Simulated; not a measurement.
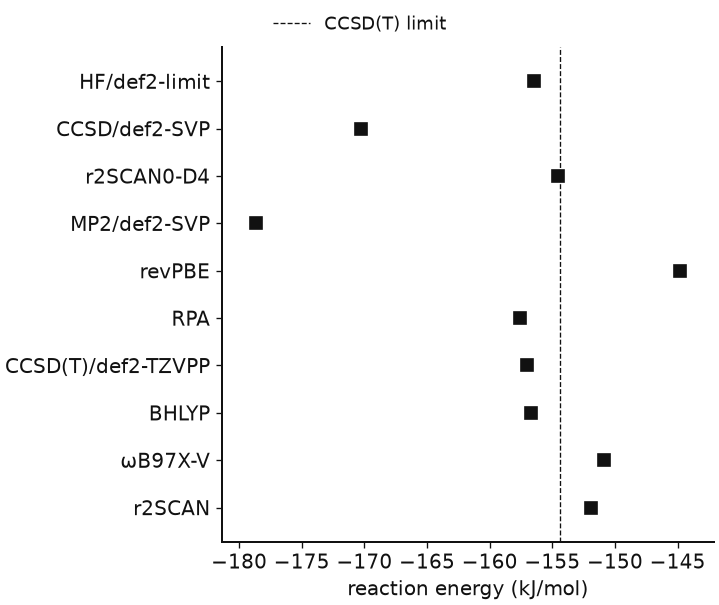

Electronic reaction energy of CH₅B₂F (BB(C)F) + AlNH₄ ([NH2][AlH2]) → AlBNH₅ (B[NH][AlH2]) + CH₄BF (CBF) (SMILES in brackets) at several levels (functionals in def2-TZVPP unless a basis is named), isolated molecules at PBE0-D4 triple-zeta geometries, minima by their frequencies, no zero-point or thermal terms. The line is frozen-core CCSD(T) at the basis limit (MP2 extrapolated from triple and quadruple zeta, plus CCSD(T) less MP2 in a smaller set). RPA holds a correlation term that converges slowly with the basis, so part of the distance to the limit is basis error. No dispersion term is added to revPBE, BHLYP and r2SCAN. The distance of CCSD/def2-SVP, MP2/def2-SVP and CCSD(T)/def2-TZVPP to the limit includes basis error.

**Which level comes closest to the line (CCSD(T) limit), and which misses most?**

Closest r2SCAN0-D4 (−154.6 kJ/mol), against −154.4 kJ/mol; farthest MP2/def2-SVP (−178.7 kJ/mol).

**What range do the values span, the line included?**

From −178.7 kJ/mol (MP2/def2-SVP) to −144.8 kJ/mol (revPBE).
